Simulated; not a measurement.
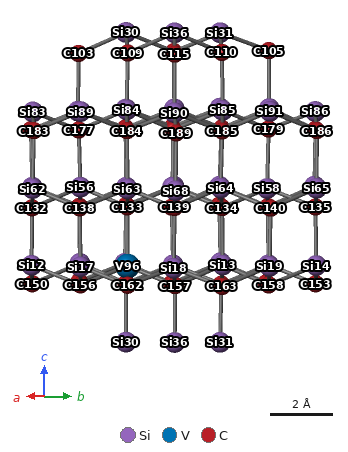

A defect cell of composition Si$_{95}$VC$_{96}$ (cell charge +1), before the relaxation. Style: ball-and-stick. Shown: the atoms within 5.8 Å of the atom that moves most (axes of the cell of the calculation), from a free direction.

Method: DFT, PBEsol, PAW, plane waves.

Settings: plane-wave cutoff 420 eV; k-point mesh 1 × 1 × 1; mesh shifted by (0.25, 0.25, 0.25); collinear spin; atoms relaxed in a fixed cell; force threshold 0.03 eV/Å; at most 80 steps.

```
CELL_PARAMETERS angstrom
12.31227 0.00000 0.00000
0.00000 15.99411 0.00000
0.00000 0.00000 10.07595
ATOMIC_POSITIONS crystal
Si 0.99770 0.99967 0.50179
Si 0.24740 0.00288 0.50304
Si 0.12729 0.16753 0.50002
Si 0.00191 0.33234 0.49970
Si 0.50044 0.99908 0.49973
Si 0.37448 0.16681 0.50380
Si 0.24841 0.33464 0.50310
Si 0.12276 0.49772 0.49818
Si 0.00090 0.66740 0.49837
Si 0.75105 0.00009 0.49963
Si 0.62701 0.16735 0.49895
Si 0.50013 0.33156 0.50066
Si 0.24561 0.66747 0.50144
Si 0.12612 0.83391 0.49994
Si 0.87734 0.16570 0.49683
Si 0.75102 0.33108 0.49900
Si 0.62468 0.50030 0.49984
Si 0.50042 0.66380 0.49531
Si 0.37638 0.83390 0.50108
Si 0.87418 0.50035 0.50165
Si 0.75169 0.66617 0.50201
Si 0.62581 0.83200 0.49923
Si 0.87435 0.83424 0.50331
Si 0.99931 0.11245 0.24986
Si 0.25094 0.11211 0.24878
Si 0.12389 0.27639 0.24904
Si 0.00196 0.44493 0.25193
Si 0.50118 0.10985 0.24674
Si 0.37266 0.27669 0.24773
Si 0.25065 0.44361 0.25021
Si 0.12358 0.60801 0.24933
Si 0.00102 0.77748 0.25155
Si 0.75203 0.11095 0.25051
Si 0.62467 0.27864 0.25033
Si 0.49919 0.44523 0.25322
Si 0.37255 0.61034 0.25264
Si 0.24930 0.77651 0.24582
Si 0.12307 0.94459 0.25215
Si 0.87410 0.27944 0.25085
Si 0.75152 0.44518 0.24812
Si 0.62438 0.60807 0.25025
Si 0.49917 0.77842 0.24985
Si 0.37495 0.94322 0.25196
Si 0.87521 0.61173 0.25145
Si 0.74701 0.77819 0.24799
Si 0.62345 0.94396 0.25137
Si 0.87766 0.94724 0.24916
Si 0.12481 0.05411 0.74841
Si 0.99798 0.22114 0.74985
Si 0.37540 0.05706 0.75148
Si 0.24970 0.22411 0.74810
Si 0.12326 0.38845 0.74758
Si 0.99937 0.55243 0.75089
Si 0.62388 0.05423 0.74970
Si 0.49871 0.22552 0.75231
Si 0.37233 0.39000 0.75159
Si 0.25480 0.55408 0.75211
Si 0.12708 0.71956 0.74751
Si 0.99843 0.88874 0.74517
Si 0.87584 0.05826 0.74748
Si 0.74954 0.21999 0.75456
Si 0.62583 0.38844 0.75091
Si 0.49933 0.55517 0.74994
Si 0.37589 0.71941 0.75270
Si 0.24798 0.88800 0.75191
Si 0.87086 0.38989 0.74710
Si 0.74819 0.55687 0.75008
Si 0.62466 0.72235 0.74805
Si 0.49887 0.88905 0.74225
Si 0.87737 0.72138 0.75141
Si 0.74885 0.88984 0.74853
Si 0.00171 0.00062 0.99854
Si 0.24767 0.99886 0.99846
Si 0.12252 0.16747 0.99855
Si 0.00184 0.33493 0.99803
Si 0.50035 0.00130 0.00046
Si 0.37694 0.16738 0.00174
Si 0.25001 0.33107 0.99487
Si 0.12395 0.50122 0.00208
Si 0.00011 0.66921 0.00319
Si 0.75044 0.00078 0.99947
Si 0.62257 0.16543 0.99880
Si 0.50174 0.33511 0.99613
Si 0.37759 0.50029 0.00263
Si 0.24846 0.66836 0.00113
Si 0.12528 0.83113 0.99742
Si 0.87656 0.16774 0.99968
Si 0.75114 0.33343 0.99718
Si 0.62458 0.50021 0.00083
Si 0.49968 0.66527 0.99740
Si 0.37399 0.83380 0.00165
Si 0.87322 0.49853 0.00079
Si 0.75075 0.66816 0.99819
Si 0.62655 0.83309 0.00143
Si 0.87825 0.83304 0.99920
V 0.37529 0.50124 0.49809
C 0.00137 0.00037 0.18775
C 0.24806 0.99894 0.18783
C 0.12623 0.16455 0.18920
C 0.99661 0.33359 0.19082
C 0.50070 0.00029 0.19043
C 0.37651 0.16684 0.18619
C 0.25131 0.33280 0.18103
C 0.12338 0.49989 0.18692
C 0.99849 0.66751 0.19020
C 0.75072 0.99995 0.18816
C 0.62396 0.16671 0.18841
C 0.50040 0.33444 0.18693
C 0.37448 0.50165 0.18615
C 0.24902 0.66711 0.18798
C 0.12371 0.83315 0.19071
C 0.87475 0.16361 0.18700
C 0.74855 0.33547 0.18846
C 0.62664 0.49917 0.18990
C 0.49896 0.66569 0.18622
C 0.37599 0.83567 0.19165
C 0.87170 0.50034 0.19001
C 0.75010 0.66682 0.18412
C 0.62316 0.83352 0.18741
C 0.87521 0.83296 0.18680
C 0.00043 0.00141 0.68645
C 0.25101 0.99986 0.68795
C 0.12687 0.16750 0.68887
C 0.99923 0.33485 0.68731
C 0.49907 0.00070 0.68924
C 0.37545 0.16735 0.69048
C 0.24926 0.33393 0.68748
C 0.12326 0.49505 0.68437
C 0.99863 0.66569 0.68626
C 0.74962 0.99936 0.68585
C 0.62716 0.16723 0.68732
C 0.49978 0.33250 0.68624
C 0.37529 0.50070 0.68942
C 0.25058 0.66818 0.68710
C 0.12815 0.83309 0.68895
C 0.87566 0.16582 0.68772
C 0.74822 0.33389 0.68763
C 0.62637 0.49913 0.68966
C 0.49981 0.66595 0.69110
C 0.37287 0.83485 0.68871
C 0.87626 0.49865 0.68743
C 0.74804 0.66798 0.68885
C 0.62506 0.83367 0.68826
C 0.87325 0.83440 0.68470
C 0.99877 0.10860 0.44002
C 0.25101 0.11058 0.44073
C 0.12331 0.27854 0.44233
C 0.00100 0.44197 0.43651
C 0.49939 0.11209 0.43697
C 0.37574 0.27873 0.43856
C 0.25245 0.44437 0.44033
C 0.12299 0.61083 0.43700
C 0.99798 0.77663 0.43837
C 0.75004 0.11064 0.43352
C 0.62445 0.27957 0.43353
C 0.50012 0.44557 0.43880
C 0.37320 0.61184 0.43624
C 0.25382 0.77847 0.43872
C 0.12405 0.94521 0.43918
C 0.87420 0.27657 0.43866
C 0.74887 0.44438 0.43664
C 0.62627 0.61084 0.44118
C 0.50217 0.77774 0.43725
C 0.37496 0.94408 0.43775
C 0.87872 0.60918 0.43778
C 0.75146 0.77841 0.43678
C 0.62697 0.94362 0.43587
C 0.87378 0.94581 0.43888
C 0.12056 0.05479 0.93346
C 0.00027 0.22023 0.93677
C 0.37394 0.05774 0.93502
C 0.24947 0.22077 0.93370
C 0.12586 0.38813 0.93918
C 0.99874 0.55699 0.93833
C 0.62359 0.05827 0.93716
C 0.49913 0.21987 0.93645
C 0.37519 0.38734 0.93647
C 0.25181 0.55454 0.93812
C 0.12537 0.72221 0.93941
C 0.99873 0.88906 0.93848
C 0.87928 0.05500 0.93861
C 0.74872 0.22442 0.93673
C 0.62324 0.39068 0.93813
C 0.49965 0.55458 0.93791
C 0.37424 0.72234 0.93709
C 0.24847 0.88866 0.93807
C 0.87383 0.38830 0.93928
C 0.74826 0.55622 0.93815
C 0.62396 0.72379 0.93429
C 0.49706 0.88885 0.93750
C 0.87489 0.72260 0.93426
C 0.74931 0.88900 0.93688
```

> What does the optimiser find from here?

Si57 moves most: 0.094 Å along [−3 1 −1]. Largest moves by element: Si 0.094 Å, C 0.085 Å, V 0.029 Å. The lattice vectors keep their values. Among the contacts that change: Si57–C128 1.995 → 1.877 Å, Si18–C139 1.973 → 1.881 Å, Si57–C133 1.825 → 1.909 Å, Si64–C140 1.956 → 1.880 Å. Among the angles between lasting bonds that change: C157–Si18–C162 113.9° → 109.4°, Si57–C134–Si64 105.7° → 110.0°, Si7–C151–Si8 107.2° → 110.9°. The energy falls by 3.356 eV per cell of the calculation in 4 geometry steps. Largest force component: 2.3 eV/Å at the start, 0.029 eV/Å at the end. The program noted that the starting moments weren't kept. Cost: 11 s on 1 × NVIDIA GB200 with 8 threads of Arm Neoverse-V2, peak memory 2.5 GiB.

The end point in the same view:

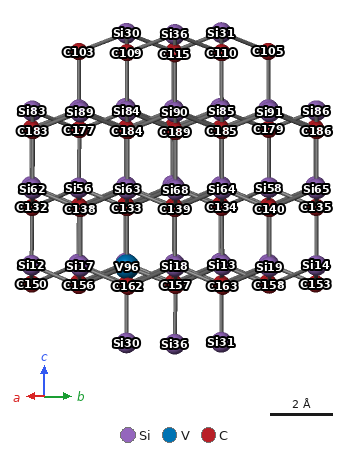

Limits of the set-up: the cell is charged, on a uniform background, and energies carry no finite-size correction.
